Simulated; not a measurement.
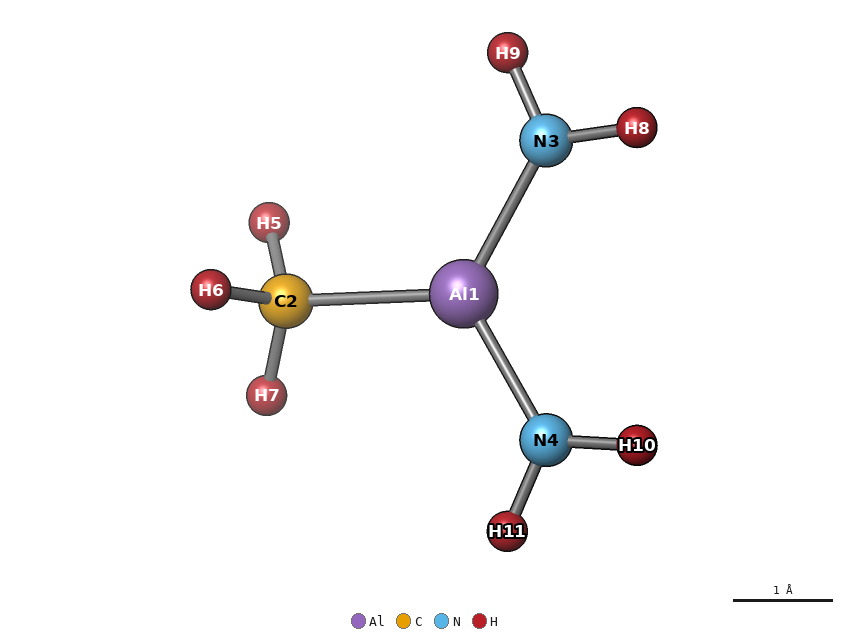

Orthographic view. Depth is shown by fading: the farther an atom, the more it takes the colour of the background. The geometry was computed by an optimisation with PBE0-D4/def2-TZVP.

Give the geometry as a Z-matrix, atoms in numerical order, with these reference atoms: 2 to 1; 3 to 1, 2; 4 to 1, 3, 2; 5 to 2, 1, 3; 6 to 2, 5, 1; 7 to 2, 5, 6; 8 to 3, 1, 4; 9 to 3, 8, 1; 10 to 4, 1, 3; 11 to 4, 10, 1.

```
Al 
C    1   1.949
N    1   1.773   2   120.8
N    1   1.774   3   118.4   2  -179.5
H    2   1.094   1   111.8   3    32.0
H    2   1.095   5   107.0   1   122.0
H    2   1.094   5   107.6   6   114.8
H    3   1.006   1   126.1   4    -0.8
H    3   1.006   8   109.9   1   179.8
H    4   1.006   1   126.1   3     0.6
H    4   1.006  10   109.9   1  -179.6
```

The PBE0-D4/def2-TZVP relaxation behind this (11 atoms in its input) took 19 s of wall time on 4 threads (processor not recorded). The program was a development build.
